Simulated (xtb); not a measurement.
# C3H4B (SMILES [BH]C1=CC1) at GFN1-xTB

What is the vertical ionisation energy of C3H4B at GFN1-xTB? 

Program for the calculation: xtb 6.7.1.

7 further runs of the same task are left out: 7 set aside as unsound or not needed.

## 1. The structure to begin with

C3H4B: 8 atoms, total charge 0, spin state doublet. As SMILES, `[BH]C1=CC1`. Geometry: relaxed at GFN2-xTB.

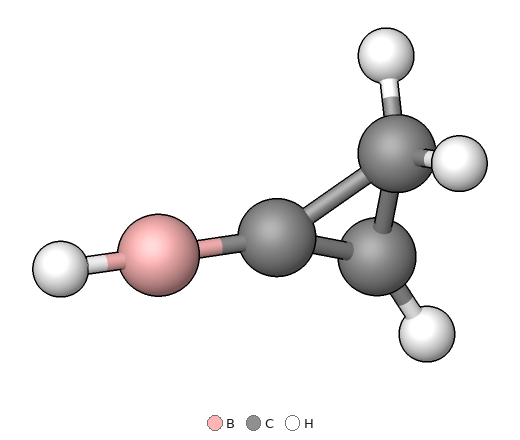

Viewed from a chosen angle; boron pink, carbon grey, hydrogen white.

## 2. Energy and gradient at GFN1-xTB

Contents of start.xyz:

```xyz
8
C3H4B
B     -0.47596000     1.38773000    -1.06814000
C     -0.13288000     0.46067000    -0.09678000
C      0.17435000    -0.02808000     1.16189000
C      0.13035000    -1.04574000     0.12543000
H     -0.76260000     2.14810000    -1.87440000
H      0.76181000     0.25432000     2.00122000
H     -0.73174000    -1.70030000     0.04848000
H      1.03667000    -1.47669000    -0.29770000
```

Launch:

```bash
$ xtb start.xyz --gfn 1 -u 1 --json --grad > xtb.out
```

What it wrote:

```text
* xtb version 6.7.1
[...]
          :  # basis functions                  24          :
[...]
          :  # electrons                        19          :
[...]
          :  Hamiltonian                  GFN1-xTB          :
[...]
          :  net charge                          0          :
          :  unpaired electrons                  1          :
[...]
   *** convergence criteria satisfied after 10 iterations ***
[...]
         ::                     SUMMARY                     ::
         :::::::::::::::::::::::::::::::::::::::::::::::::::::
         :: total energy              -9.724382394856 Eh    ::
         :: gradient norm              0.027849391313 Eh/a0 ::
         :: HOMO-LUMO gap              1.253024371695 eV    ::
         ::.................................................::
         :: SCC energy                -9.907974412506 Eh    ::
         :: -> electrostatic           0.001510939065 Eh    ::
         :: repulsion energy           0.185677970195 Eh    ::
         :: dispersion energy         -0.002085952546 Eh    ::
         :: halogen bond corr.         0.000000000000 Eh    ::
         :: add. restraining           0.000000000000 Eh    ::
         :: total charge              -0.000000000000 e     ::
         :::::::::::::::::::::::::::::::::::::::::::::::::::::
[...]
        10        1.0000           -0.3230009              -8.7893 (HOMO)
        11                         -0.2769531              -7.5363 (LUMO)
[...]
     #   Z sym  total        # sym  WBO       # sym  WBO       # sym  WBO
 ---------------------------------------------------------------------------
     1   5 B    3.153 --     2 C    1.769     5 H    0.971     3 C    0.255
                             4 C    0.117
     2   6 C    3.933 --     1 B    1.769     3 C    1.306     4 C    0.824
     3   6 C    3.616 --     2 C    1.306     4 C    1.049     6 H    0.974
                             1 B    0.255
     4   6 C    3.943 --     3 C    1.049     7 H    0.972     8 H    0.970
                             2 C    0.824     1 B    0.117
     5   1 H    0.997 --     1 B    0.971
     6   1 H    1.003 --     3 C    0.974
     7   1 H    1.018 --     4 C    0.972
     8   1 H    1.009 --     4 C    0.970
 ---------------------------------------------------------------------------
[...]
          | TOTAL ENERGY               -9.724382394856 Eh   |
          | GRADIENT NORM               0.027849391313 Eh/α |
          | HOMO-LUMO GAP               1.253024371695 eV   |
           -------------------------------------------------
[...]
```

Standard error:

```text
normal termination of xtb
```

It took 0.065 s on 1 thread of AMD EPYC, shared host.

## 3. The singlet cation, same level

Contents of input.inp:

```
$chrg 1
$spin 0
$end
```

Contents of coord:

```
$coord
     -0.899434046277      2.622429634927     -2.018492062758  b
     -0.251106807440      0.870540133831     -0.182887694341  c
      0.329473749829     -0.053063509579      2.195653886941  c
      0.246325800345     -1.976162197566      0.237028347812  c
     -1.441105142640      4.059320688309     -3.542102647999  h
      1.439612259001      0.480595148015      3.781757715124  h
     -1.382788194434     -3.213101329701      0.091613922522  h
      1.959022381616     -2.790539670974     -0.562571467301  h
$end
```

Launch:

```bash
$ xtb coord --grad --gfn 1 --input input.inp > out.txt 2> xtb.err
```

What it wrote:

```text
* xtb version 6.7.1
[...]
          :  # basis functions                  24          :
[...]
          :  # electrons                        18          :
[...]
          :  Hamiltonian                  GFN1-xTB          :
[...]
          :  net charge                          1          :
          :  unpaired electrons                  0          :
[...]
   *** convergence criteria satisfied after 11 iterations ***
[...]
         ::                     SUMMARY                     ::
         :::::::::::::::::::::::::::::::::::::::::::::::::::::
         :: total energy              -9.269334504002 Eh    ::
         :: gradient norm              0.069427262888 Eh/a0 ::
         :: HOMO-LUMO gap              2.236880915550 eV    ::
         ::.................................................::
         :: SCC energy                -9.452926521646 Eh    ::
         :: -> electrostatic           0.124434817709 Eh    ::
         :: repulsion energy           0.185677970190 Eh    ::
         :: dispersion energy         -0.002085952546 Eh    ::
         :: halogen bond corr.         0.000000000000 Eh    ::
         :: add. restraining           0.000000000000 Eh    ::
         :: total charge               1.000000000000 e     ::
         :::::::::::::::::::::::::::::::::::::::::::::::::::::
[...]
         9        2.0000           -0.6706204             -18.2485 (HOMO)
        10                         -0.5884166             -16.0116 (LUMO)
[...]
     #   Z sym  total        # sym  WBO       # sym  WBO       # sym  WBO
 ---------------------------------------------------------------------------
     1   5 b    2.922 --     2 c    1.530     5 h    0.964     3 c    0.222
                             4 c    0.140
     2   6 c    3.943 --     3 c    1.572     1 b    1.530     4 c    0.799
     3   6 c    3.825 --     2 c    1.572     4 c    1.071     6 h    0.948
                             1 b    0.222
     4   6 c    3.918 --     3 c    1.071     7 h    0.950     8 h    0.946
                             2 c    0.799     1 b    0.140
     5   1 h    0.991 --     1 b    0.964
     6   1 h    0.977 --     3 c    0.948
     7   1 h    0.995 --     4 c    0.950
     8   1 h    0.991 --     4 c    0.946
 ---------------------------------------------------------------------------
[...]
          | TOTAL ENERGY               -9.269334504002 Eh   |
          | GRADIENT NORM               0.069427262888 Eh/α |
          | HOMO-LUMO GAP               2.236880915550 eV   |
           -------------------------------------------------
[...]
```

Standard error:

```text
normal termination of xtb
```

Run time: 0.065 s. Hardware: 1 thread of AMD EPYC, shared host.

## 4. Summary of results

At GFN1-xTB:

| quantity | value |
| --- | --- |
| doublet C3H4B: total energy | -9.72438 Eh |
| doublet C3H4B: dipole moment | 0.97 D |
| doublet C3H4B: HOMO energy (partly filled) | -8.79 eV |
| doublet C3H4B: LUMO energy | -7.54 eV |
| doublet C3H4B: dispersion energy | -5.48 kJ/mol |
| doublet C3H4B: largest force on an atom | 1.071 eV/Å |
| singlet cation: total energy | -9.26933 Eh |
| singlet cation: HOMO energy | -18.25 eV |
| singlet cation: LUMO energy | -16.01 eV |
| singlet cation: HOMO–LUMO gap | 2.24 eV |
| singlet cation: dispersion energy | -5.48 kJ/mol |
| singlet cation: largest force on an atom | 2.690 eV/Å |
| vertical ionisation energy (to the singlet cation) | 12.382 eV |

**Reading.** The vertical ionisation energy comes to 12.38 eV (286 kcal/mol). The largest force (doublet C3H4B) is 1.07 eV/Å: the shape isn't a stationary point for this species at this level. Only the singlet of the ionised species was computed; a triplet could lie lower. No empirical shift is applied, and without it xTB methods put this difference several eV too high. Mulliken charges (singlet cation) run from -0.06 on C2 to +0.44 on B1.
